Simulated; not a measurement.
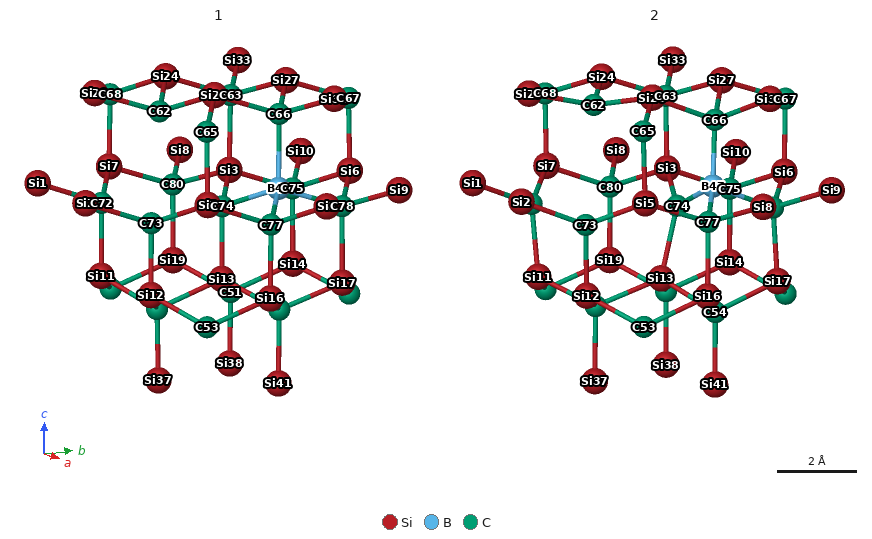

Two geometries of a defect cell of composition Si46BC48 (cell charge +1), drawn at one scale. One is the start of a relaxation, the other its converged end. The picture is a ball-and-stick view of the atoms within 5.0 Å of the atom that moves most (axes of the cell of the calculation (origin shifted)), seen slightly off an axis.

All numbers below come from an electronic-structure code, DFT, PBEsol, PAW, plane waves. (plane-wave cutoff 420 eV; k-point mesh 1 × 1 × 1; mesh shifted by (0.25, 0.25, 0.25); no spin polarisation; atoms relaxed in a fixed cell; force threshold 0.03 eV/Å; at most 80 steps)

Question: Which one is relaxed?

Answer: Structure 2 is the relaxed one. The largest move is that of a C atom, 0.48 Å along [1 2 0]. By element the largest moves are C 0.48 Å, B 0.13 Å, Si 0.12 Å. The lattice vectors keep their values. Among the contacts that change: B–C 1.870 → 1.597 Å, B–C 1.926 → 1.701 Å, B–C 1.888 → 1.712 Å, C–Si 1.849 → 1.938 Å. Bond angles that change, for instance: C–B–C 111.0° → 90.6°, Si–C–B 108.8° → 124.7°, Si–C–B 110.8° → 123.2°. After 7 geometry steps the energy has fallen by 3.372 eV per cell of the calculation. Largest force component: 2.3 eV/Å at the start, 0.011 eV/Å at the end. The run took 86 s on 7 threads of Arm Neoverse-V2, peak memory 2 GiB.

Limits of the set-up: the cell is charged, on a uniform background, and energies carry no finite-size correction.
